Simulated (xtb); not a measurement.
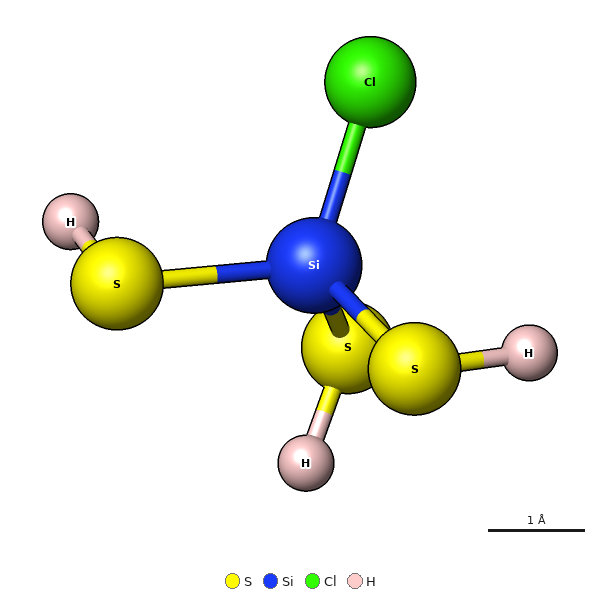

**Figure 1.** The structure as given in the input (ball-and-stick view, seen at a tilt). Bond lengths as drawn: Cl–Si 2.02 Å, H–S 1.33 Å and S–Si 2.15 to 2.17 Å.

Frequency calculation, with input and output: SiH$_{3}$S$_{3}$Cl

SiH$_{3}$S$_{3}$Cl, computed with GFN2-xTB (xtb 6.7.1 later snapshot).

The geometry was optimised with GFN2-xTB.

Input file (struc.xyz):
```
8
ClH3S3Si
S     -1.13340     1.39426     1.16142
Si     0.15310     0.29511    -0.17232
S      1.84614    -0.21041     1.06062
S     -0.83032    -1.48358    -0.92471
Cl     0.67462     1.36577    -1.80016
H     -2.11355     1.56651     0.28456
H      2.48258    -0.90732     0.12867
H     -1.07918    -2.02043     0.26193
```

File .CHRG:
```
0
```

File .UHF:
```
0
```

Machine: 1 thread of Arm Neoverse V2, 24 GiB of memory available, shared host.

Launch command:
```bash
xtb struc.xyz --ptb --raman --hess | tee xtb.out
```

Output:
```
* xtb version 6.7.1
   ID    Z sym.   atoms
    1   16 S      1, 3, 4
    2   14 Si     2
    3   17 Cl     5
    4    1 H      6-8

           -------------------------------------------------
          |                Calculation Setup                |
           -------------------------------------------------

          program call               : xtb struc.xyz --ptb --raman --hess
          coordinate file            : struc.xyz
          omp threads                :                     1

           -------------------------------------------------
          |                 G F N 2 - x T B                 |
           -------------------------------------------------

      * Hamiltonian:
        H0-scaling (s, p, d)           1.850000    2.230000    2.230000
        zeta-weighting                 0.500000
      * Dispersion:
        s8                             2.700000
        a1                             0.520000
        a2                             5.000000
        s9                             5.000000
      * Repulsion:
        kExp                           1.500000    1.000000
        rExp                           1.000000
      * Coulomb:
        alpha                          2.000000
        third order                    shell-resolved
        anisotropic                    true
        a3                             3.000000
        a5                             4.000000
        cn-shift                       1.200000
        cn-exp                         4.000000
        max-rad                        5.000000

          ...................................................
          :                      SETUP                      :
          :.................................................:
          :  # basis functions                  53          :
          :  # atomic orbitals                  48          :
          :  # shells                           18          :
          :  # electrons                        32          :
          :  max. iterations                   250          :
          :  Hamiltonian                  GFN2-xTB          :
          :  restarted?                      false          :
          :  GBSA solvation                  false          :
          :  PC potential                    false          :
          :  electronic temp.          300.0000000     K    :
          :  accuracy                    1.0000000          :
          :  -> integral cutoff          0.2500000E+02      :
          :  -> integral neglect         0.1000000E-07      :
          :  -> SCF convergence          0.1000000E-05 Eh   :
          :  -> wf. convergence          0.1000000E-03 e    :
          :  Broyden damping             0.4000000          :
          :  net charge                          0          :
          :  unpaired electrons                  0          :
          ...................................................

 iter      E             dE          RMSdq      gap      omega  full diag
   1    -17.5204892 -0.175205E+02  0.711E+00    5.31       0.0  T
   2    -17.5792898 -0.588006E-01  0.416E+00    4.41       1.0  T
   3    -17.6533205 -0.740307E-01  0.294E+00    4.87       1.0  T
   4    -17.6997896 -0.464691E-01  0.103E+00    4.50       1.0  T
   5    -17.7043409 -0.455126E-02  0.595E-01    4.55       1.0  T
   6    -17.7057363 -0.139546E-02  0.188E-01    4.57       1.0  T
   7    -17.7057794 -0.430865E-04  0.105E-01    4.57       1.0  T
   8    -17.7058095 -0.300924E-04  0.805E-02    4.57       1.0  T
   9    -17.7058280 -0.184618E-04  0.528E-02    4.57       1.0  T
  10    -17.7058260  0.195131E-05  0.444E-02    4.57       1.0  T
  11    -17.7058369 -0.108987E-04  0.110E-02    4.57       3.2  T
  12    -17.7058370 -0.901784E-07  0.669E-03    4.56       5.3  T
  13    -17.7058369  0.115872E-06  0.609E-03    4.56       5.8  T
  14    -17.7058371 -0.251870E-06  0.121E-03    4.56      29.3  T
  15    -17.7058371 -0.283993E-08  0.694E-04    4.56      50.9  T
  16    -17.7058371 -0.279385E-08  0.150E-04    4.56     235.6  T

   *** convergence criteria satisfied after 16 iterations ***

         #    Occupation            Energy/Eh            Energy/eV
      -------------------------------------------------------------
         1        2.0000           -1.0907848             -29.6818
       ...           ...                  ...                  ...
        10        2.0000           -0.4829854             -13.1427
        11        2.0000           -0.4766074             -12.9691
        12        2.0000           -0.4505441             -12.2599
        13        2.0000           -0.4468355             -12.1590
        14        2.0000           -0.4150677             -11.2946
        15        2.0000           -0.4129431             -11.2368
        16        2.0000           -0.4062321             -11.0541 (HOMO)
        17                         -0.2384761              -6.4893 (LUMO)
        18                         -0.2240387              -6.0964
        19                         -0.2146133              -5.8399
        20                         -0.2032239              -5.5300
        21                         -0.1781289              -4.8471
       ...                                ...                  ...
        48                          0.7702934              20.9607
      -------------------------------------------------------------
                  HL-Gap            0.1677559 Eh            4.5649 eV
             Fermi-level           -0.3223541 Eh           -8.7717 eV

 SCC (total)                   0 d,  0 h,  0 min,  0.009 sec
 SCC setup                      ...        0 min,  0.000 sec (  0.680%)
 Dispersion                     ...        0 min,  0.000 sec (  0.263%)
 classical contributions        ...        0 min,  0.000 sec (  0.054%)
 integral evaluation            ...        0 min,  0.001 sec ( 13.284%)
 iterations                     ...        0 min,  0.006 sec ( 63.005%)
 molecular gradient             ...        0 min,  0.002 sec ( 21.878%)
 printout                       ...        0 min,  0.000 sec (  0.723%)

         :::::::::::::::::::::::::::::::::::::::::::::::::::::
         ::                     SUMMARY                     ::
         :::::::::::::::::::::::::::::::::::::::::::::::::::::
         :: total energy             -17.647008173706 Eh    ::
         :: gradient norm              0.000017353665 Eh/a0 ::
         :: HOMO-LUMO gap              4.564871288570 eV    ::
         ::.................................................::
         :: SCC energy               -17.705821741488 Eh    ::
         :: -> isotropic ES            0.037279692147 Eh    ::
         :: -> anisotropic ES          0.000809654710 Eh    ::
         :: -> anisotropic XC          0.002291472155 Eh    ::
         :: -> dispersion             -0.009322105553 Eh    ::
         :: repulsion energy           0.058813567782 Eh    ::
         :: add. restraining           0.000000000000 Eh    ::
         :: total charge               0.000000000000 e     ::
         :::::::::::::::::::::::::::::::::::::::::::::::::::::

           -------------------------------------------------
          |                Numerical Hessian                |
           -------------------------------------------------
step length          :   0.00500
SCC accuracy         :   0.30000
Hessian scale factor :   1.00000
frozen atoms in %    :   0.00000    0
RMS gradient         :   0.00002
estimated CPU  time      0.00 min
Hessian matrix computed using GFN2-xTB.

           -------------------------------------------------
          |                      P T B                      |
           -------------------------------------------------

                              @@@ @

Calculating vibrational intensities using PTB ...
estimated CPU  time      0.02 min
... done.

writing file <hessian>, containing the non-mass-weighted Hessian matrix in atomic units (Eₕ/Bohr²).

 projected vibrational frequencies (cm⁻¹)
eigval :       -0.00    -0.00    -0.00     0.00     0.00     0.00
eigval :       87.74   107.13   118.27   135.34   148.95   161.84
eigval :      166.20   192.48   357.42   515.55   528.09   529.98
eigval :      703.95   713.27   746.70  2448.10  2449.92  2455.06
           -------------------------------------------------
          |                Property Printout                |
           -------------------------------------------------

    * Orbital Energies and Occupations

         #    Occupation            Energy/Eh            Energy/eV
      -------------------------------------------------------------
         1        2.0000           -1.0907849             -29.6818
       ...           ...                  ...                  ...
         4        2.0000           -0.7373658             -20.0647
         5        2.0000           -0.6497680             -17.6811
         6        2.0000           -0.5260984             -14.3159
         7        2.0000           -0.5143443             -13.9960
         8        2.0000           -0.5122767             -13.9398
         9        2.0000           -0.4902707             -13.3409
        10        2.0000           -0.4829852             -13.1427
        11        2.0000           -0.4766074             -12.9691
        12        2.0000           -0.4505439             -12.2599
        13        2.0000           -0.4468353             -12.1590
        14        2.0000           -0.4150676             -11.2946
        15        2.0000           -0.4129430             -11.2368
        16        2.0000           -0.4062320             -11.0541 (HOMO)
        17                         -0.2384758              -6.4893 (LUMO)
        18                         -0.2240378              -6.0964
        19                         -0.2146124              -5.8399
        20                         -0.2032229              -5.5300
        21                         -0.1781285              -4.8471
        22                         -0.1654154              -4.5012
        23                         -0.1526784              -4.1546
        24                         -0.0721039              -1.9620
        25                         -0.0671839              -1.8282
        26                         -0.0425468              -1.1578
        27                         -0.0385680              -1.0495
       ...                                ...                  ...
        48                          0.7702942              20.9608
      -------------------------------------------------------------
                  HL-Gap            0.1677563 Eh            4.5649 eV
             Fermi-level           -0.3223539 Eh           -8.7717 eV

     #   Z          covCN         q      C6AA      α(0)
     1  16          1.803    -0.307   154.375    20.913
     2  14          3.426     0.575   102.731    19.841
     3  16          1.803    -0.307   154.375    20.913
     4  16          1.801    -0.323   155.084    20.961
     5  17          0.810    -0.177   104.611    15.646
     6   1          0.923     0.176     1.232     1.736
     7   1          0.923     0.176     1.232     1.736
     8   1          0.923     0.189     1.157     1.682

 Mol. C6AA /au·bohr⁶  :       3695.919260
 Mol. C8AA /au·bohr⁸  :     178985.624001
 Mol. α(0) /au        :        103.427104

Wiberg/Mayer (AO) data.
largest (>0.10) Wiberg bond orders for each atom

 ---------------------------------------------------------------------------
     #   Z sym  total        # sym  WBO       # sym  WBO       # sym  WBO
 ---------------------------------------------------------------------------
     1  16      2.118 --     2      0.963     6      0.946
     2  14      4.044 --     5      1.107     3      0.963     1      0.963
                             4      0.952
     3  16      2.118 --     2      0.963     7      0.946
     4  16      2.110 --     2      0.952     8      0.941
     5  17      1.290 --     2      1.107
     6   1      0.969 --     1      0.946
     7   1      0.969 --     3      0.946
     8   1      0.964 --     4      0.941
 ---------------------------------------------------------------------------

Topologies differ in total number of bonds
Writing topology from bond orders to xtbtopo.mol

molecular dipole:
                 x           y           z       tot (Debye)
 q only:       -0.230      -0.422      -0.080
   full:       -0.080      -0.111      -0.586       1.530
molecular quadrupole (traceless):
                xx          xy          yy          xz          yz          zz
 q only:        4.513      -2.651       1.245      -1.863      -2.717      -5.758
  q+dip:        4.204      -2.335       1.650      -3.836      -6.401      -5.854
   full:        4.427      -2.917       1.068      -3.607      -5.964      -5.495

           -------------------------------------------------
          |               Frequency Printout                |
           -------------------------------------------------
 projected vibrational frequencies (cm⁻¹)
eigval :       -0.00    -0.00    -0.00     0.00     0.00     0.00
eigval :       87.74   107.13   118.27   135.34   148.95   161.84
eigval :      166.20   192.48   357.42   515.55   528.09   529.98
eigval :      703.95   713.27   746.70  2448.10  2449.92  2455.06
 reduced masses (amu)
    1:     17.43    2:     17.02    3:     20.94    4:     18.30    5:     16.32    6:     16.95
    7:      2.24    8:     11.69    9:      1.56   10:      1.53   11:      5.87   12:      8.37
   13:      3.99   14:      1.21   15:     20.56   16:     13.50   17:     27.16   18:      8.94
   19:      1.08   20:      1.07   21:      1.18   22:      1.04   23:      1.04   24:      1.04
 IR intensities (km·mol⁻¹)
    1:      0.05    2:      0.05    3:      0.01    4:      0.00    5:      0.03    6:      0.00
    7:      0.16    8:      0.09    9:      4.10   10:     10.90   11:     16.29   12:     16.70
   13:     50.08   14:     29.59   15:      0.58   16:    207.66   17:    216.16   18:    183.61
   19:      0.52   20:      1.08   21:     13.92   22:     18.08   23:      1.38   24:      8.62
 Raman intensities (Ä⁴*amu⁻¹)
    1:      0.04    2:      0.02    3:      0.01    4:      0.01    5:      0.01    6:      0.01
    7:      9.67    8:      0.79    9:      0.48   10:      1.28   11:      1.49   12:      2.49
   13:      8.66   14:     14.13   15:     18.19   16:      3.42   17:      2.40   18:      4.80
   19:      0.05   20:     13.41   21:     15.84   22:     65.06   23:    128.85   24:    107.38
Molecule has the following symmetry elements: (sigma)
It seems to be the Cs point group
 output can be read by thermo (or use thermo option).
 writing <g98.out> molden fake output.
 recommended (thermochemical) frequency scaling factor: 1.0
           -------------------------------------------------
          |             Thermodynamic Functions             |
           -------------------------------------------------

cs  symmetry found (for desy threshold:  0.10E+00) used in thermo

          ...................................................
          :                      SETUP                      :
          :.................................................:
          :  # frequencies                          18      :
          :  # imaginary freq.                       0      :
          :  linear?                             false      :
          :  only rotor calc.                    false      :
          :  symmetry                               cs      :
          :  rotational number                       1      :
          :  scaling factor                  1.0000000      :
          :  rotor cutoff                   50.0000000 cm⁻¹ :
          :  imag. cutoff                  -20.0000000 cm⁻¹ :
          :.................................................:

    mode    ω/cm⁻¹     T·S(HO)/kcal·mol⁻¹    T·S(FR)/kcal·mol⁻¹   T·S(vib)
   ------------------------------------------------------------------------
       1     87.74    -1.10609 ( 90.46%)    -0.88982 (  9.54%)    -1.08546
       2    107.13    -0.98996 ( 95.47%)    -0.83070 (  4.53%)    -0.98274
       3    118.27    -0.93274 ( 96.90%)    -0.80140 (  3.10%)    -0.92868
       4    135.34    -0.85530 ( 98.17%)    -0.76147 (  1.83%)    -0.85358
       5    148.95    -0.80070 ( 98.75%)    -0.73309 (  1.25%)    -0.79985
       6    161.84    -0.75379 ( 99.10%)    -0.70852 (  0.90%)    -0.75338
       7    166.20    -0.73884 ( 99.19%)    -0.70065 (  0.81%)    -0.73853
       8    192.48    -0.65706 ( 99.55%)    -0.65716 (  0.45%)    -0.65706
   ------------------------------------------------------------------------

   temp. (K)  partition function   enthalpy   heat capacity  entropy
                                   cal/mol     cal/K/mol   cal/K/mol   J/K/mol
 298.15  VIB   636.                 4136.705     22.590     26.586
         ROT  0.632E+06              888.727      2.981     29.522
         INT  0.402E+09             5025.432     25.571     56.108
         TR   0.635E+26             1481.212      4.968     41.170
         TOT                        6506.6445    30.5391    97.2777   407.0101

       T/K    H(0)-H(T)+PV         H(T)/Eh          T*S/Eh         G(T)/Eh
   ------------------------------------------------------------------------
    298.15    0.103690E-01    0.389964E-01    0.462198E-01   -0.722337E-02
   ------------------------------------------------------------------------

         :::::::::::::::::::::::::::::::::::::::::::::::::::::
         ::                  THERMODYNAMIC                  ::
         :::::::::::::::::::::::::::::::::::::::::::::::::::::
         :: total free energy         -17.654231541019 Eh   ::
         ::.................................................::
         :: total energy              -17.647008173837 Eh   ::
         :: zero point energy           0.028627431933 Eh   ::
         :: G(RRHO) w/o ZPVE           -0.035850799115 Eh   ::
         :: G(RRHO) contrib.           -0.007223367182 Eh   ::
         :::::::::::::::::::::::::::::::::::::::::::::::::::::

           -------------------------------------------------
          | TOTAL ENERGY              -17.647008173837 Eh   |
          | TOTAL ENTHALPY            -17.608011743868 Eh   |
          | TOTAL FREE ENERGY         -17.654231541019 Eh   |
          | GRADIENT NORM               0.000017379241 Eh/α |
          | HOMO-LUMO GAP               4.564880587367 eV   |
           -------------------------------------------------

------------------------------------------------------------------------
------------------------------------------------------------------------
 total:
 *  cpu-time:     0 d,  0 h,  0 min,  1.319 sec
 * ratio c/w:     1.000 speedup
 SCF:
 *  cpu-time:     0 d,  0 h,  0 min,  0.009 sec
 * ratio c/w:     1.000 speedup
 analytical hessian:
 *  cpu-time:     0 d,  0 h,  0 min,  1.302 sec
 * ratio c/w:     1.000 speedup
```

Standard error:
```
normal termination of xtb
```

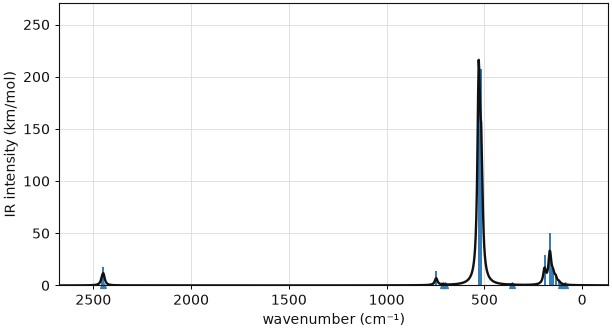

**Figure 2.** Harmonic infrared spectrum, unscaled: sticks (degenerate modes added up, dark ones marked on the axis) with a Lorentzian envelope of 16 cm⁻¹ full width, scaled to the tallest stick. 18 modes from 88 to 2455 cm⁻¹, none imaginary. The strongest line is at 528 cm⁻¹ (216 km/mol).

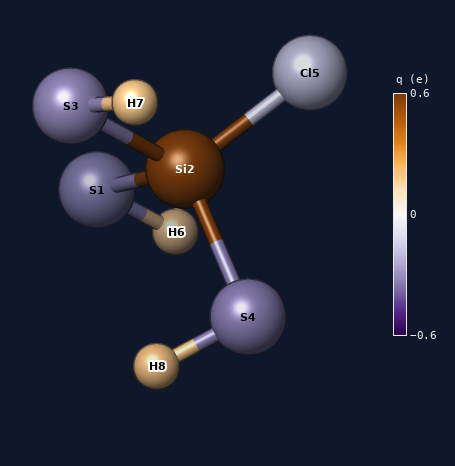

**Figure 3.** Mulliken charges, as the colour of each atom (ball-and-stick view, seen at an oblique angle; atoms are numbered from 1 in the order of the input). By element: S −0.32 to −0.31, Si +0.57, Cl −0.18 and H +0.18 to +0.19 e.

Results in brief:

- outcome: converged
- electrons treated: 32
- total energy: −17.647008 hartree
- dispersion energy: −0.009322 hartree
- basis functions: 53
- HOMO: −11.05 eV
- LUMO: −6.49 eV
- zero-point energy: 0.028627 hartree
- dipole moment: 1.53 D
- wavenumbers, lowest and highest: 88 and 2455 cm⁻¹
- wall time: 1.4 s
- peak memory: 0.073 GiB
